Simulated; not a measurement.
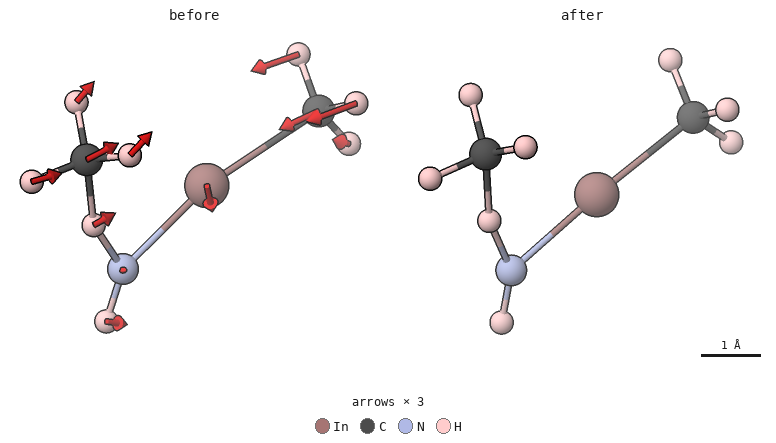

The structure of C$_{2}$H$_{8}$InN before (left) and after (right) a constrained relaxation, at one scale. The red arrows give the displacements, 3 times their true length.

A ball-and-stick model, seen at a tilt.

The reaction that was planned forms C2–H4 and breaks In1–C2, N3–H4 (atoms numbered from 1 in input order).

Theory: RKS PBE0-D4/def2-SVP. Settings: held fixed: the distance between atoms 2 (C) and 4 (H), the distance between atoms 1 (In) and 2 (C), the distance between atoms 3 (N) and 4 (H), counting from 1; force threshold 0.04 eV/Å; at most 150 steps.

Q: Summarise the run.

A: Over 5 geometry steps the energy falls by 43.0 kJ/mol. The largest force component left free by the constraints goes from 1.6 to 0.019 eV/Å. An H atom moves most after the best rigid fit: 0.35 Å. By element the largest moves are H 0.35 Å, C 0.28 Å, In 0.22 Å, N 0.03 Å. Some distances before and after: C–In 2.374 → 2.135 Å, In–N 2.013 → 1.957 Å, C–H 1.085 → 1.106 Å, H–N 1.018 → 1.024 Å. Bond angles that change, for instance: H–N–H 133.2° → 148.7°, In–N–H 142.1° → 128.7°, N–In–C 163.4° → 176.0°. Cost: 6.5 s on 8 threads of Arm Neoverse V2 (shared host).
